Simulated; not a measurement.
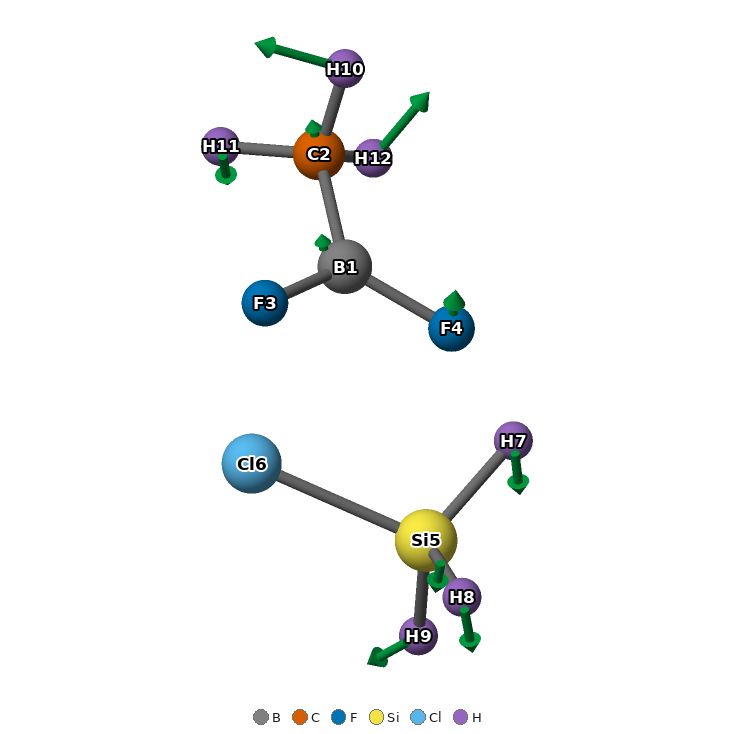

The arrows show one normal mode. Harmonic vibrations computed with RKS PBE0-D4/def2-TZVP at a stationary point of the same level.

Estimate its harmonic wavenumber.

Answer. 60 cm⁻¹; it is mode 3 of 30 counted from the lowest.

The PBE0-D4/def2-TZVP vibrational analysis behind this (12 atoms in its input) took 2 min of wall time on 8 threads of Arm Neoverse V2. The host was shared, so the time is rough. The program was a development build.
